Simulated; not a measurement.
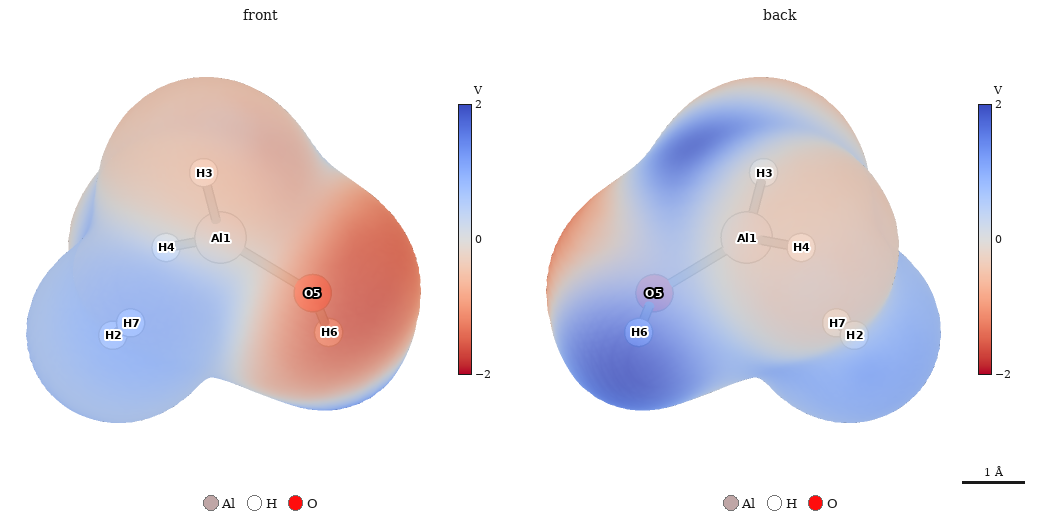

AlH₃O···H₂. The molecular electrostatic potential painted on the density surface at 0.001 e/bohr³, seen from the front and from behind; red is negative and blue positive.

All numbers below come from an electronic-structure code, RKS PBE/cc-pVDZ.

Input

```
crystal:
  periodic: [false, false, false]
  atoms:
    - { symbol: Al, position_ang: [0.037486, -0.453441, -0.447221] }
    - { symbol: H, position_ang: [-0.000527, -0.068295, 2.285745] }
    - { symbol: H, position_ang: [1.43242, 0.291738, -0.652036] }
    - { symbol: H, position_ang: [-1.406193, 0.131547, -0.827787] }
    - { symbol: O, position_ang: [0.177391, -2.086568, 0.224337] }
    - { symbol: H, position_ang: [-0.634676, -2.622097, 0.30561] }
    - { symbol: H, position_ang: [0.0654, -0.717984, 1.965353] }
basis:
  gaussian: { orbitals: cc-pVDZ }
hamiltonian:
  xc: pbe
relax:
  f_tol: 0.03
  max_steps: 50
output:
  orbitals: {}
```

Launched as:

```sh
dft run input.yaml --threads 1 --pin off --max-ram 2048MiB --backend cpu --events-out ev --progress --plain --runs-dir out
```

The fields are those of the run's last geometry, not of the input's.

### Which sites attract a positive test charge, and which a negative one?

A positive charge is drawn to the negative regions and a negative charge to the positive ones. The most negative region (about −1.4 V, or −32 kcal/mol for a unit charge) lies over O5, the most positive (about +1.7 V, or +39 kcal/mol for a unit charge) over H6. O5 is a likely acceptor of a hydrogen bond.

The PBE/cc-pVDZ relaxation behind this (7 atoms in its input) needed 30 s on one thread of Arm Neoverse V2, with a peak memory of 0.1 GiB. The host was shared with other jobs. The program was a development build.
